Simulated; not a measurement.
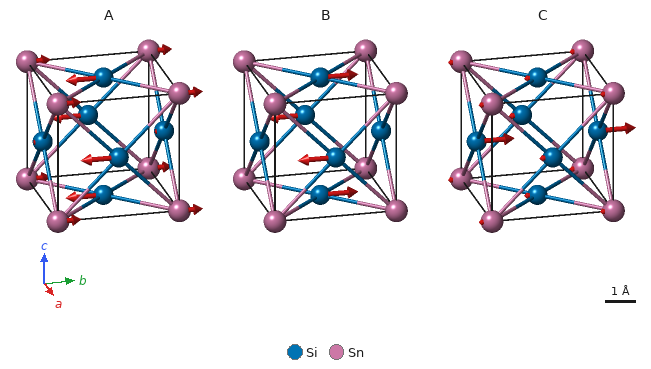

Modes of crystalline Si₃Sn (a generated structure), space group Pm-3m (No. 221), at the zone centre (one member of each degenerate set). Displacements are drawn as red arrows; their common scale and sign are arbitrary. A ball-and-stick model of the cell of the calculation, seen from a free direction.

These are results of an electronic-structure code, DFT PBE, scalar-relativistic, plane waves, PAW, not measurements.

The frequencies depend somewhat on the k-mesh and the smearing.

Give the symmetry species and the selection rules of each.

A is T₁u, infrared-active by symmetry (168 cm⁻¹). B is T₂u, silent by symmetry (neither infrared- nor Raman-active) (80i cm⁻¹). C is T₁u, infrared-active by symmetry (167i cm⁻¹). The crystal has a centre of inversion, so no mode is both. In a metal the free carriers screen the infrared response.

The PBE phonon run behind this needed 34 min of wall time on 2 threads of virtual AMD Turin (Zen 5), with a peak memory of 4.5 GiB. The host was shared, and the program was a development build.
